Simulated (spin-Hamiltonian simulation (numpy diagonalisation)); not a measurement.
# Simulated EPR of a spin-3/2 vacancy

This powder spectrum is simulated, not measured: a spin Hamiltonian for a vacancy with spin 3/2 with chosen parameters was diagonalised for many field directions at 9.5 GHz.

| parameter | value |
| --- | --- |
| electron spin S | 3/2 |
| g along x, y, z | 2.0029, 2.0029, 2.0029 |
| D, E (MHz) | −108, −10.8 |
| A(¹³C) along x, y, z (MHz) | 80.9, 80.9, 101 |
| isotopes | natural (1.1 % ¹³C) |
| neighbouring atoms | 6 × B, 15.0 MHz (isotropic) and a dipolar part of 1.30 MHz to ¹¹B |
| microwave frequency (GHz) | 9.5 |
| line width, peak to peak (mT) | 1.5 |

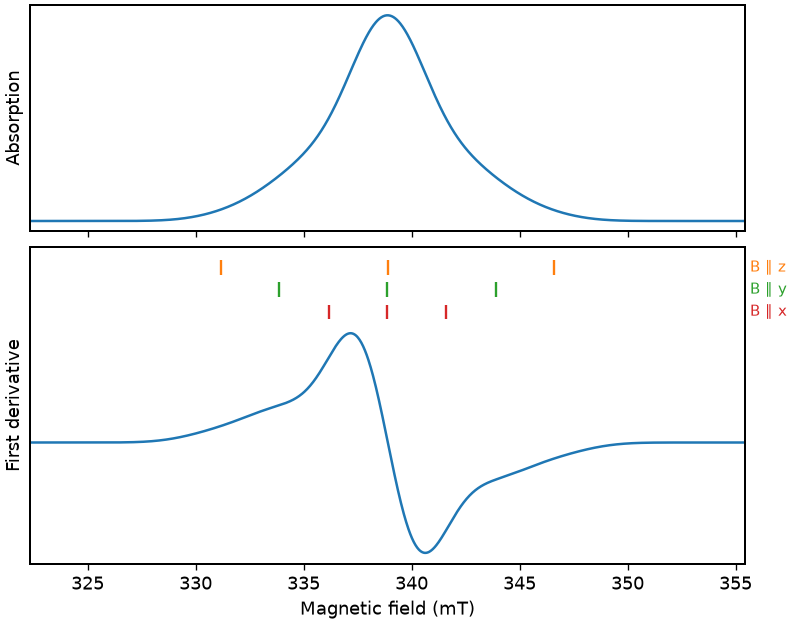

The marks above the curve show where single crystallites absorb with the field along the named axis, hyperfine splitting left out. Only 1.1 % of C atoms are ¹³C, so its hyperfine splitting of 2.9 to 3.6 mT leaves no more than faint satellites. Zero-field splitting gives three transitions instead of one. With the field along z they lie 331.2 to 346.6 mT, 7.7 mT apart; for this axis the step is 2|D|/(g μ_B), so |D| = 108 MHz. The ¹¹B neighbours couple by only 0.54 mT a step, under the line width of 1.5 mT, so they broaden the lines without splitting them.
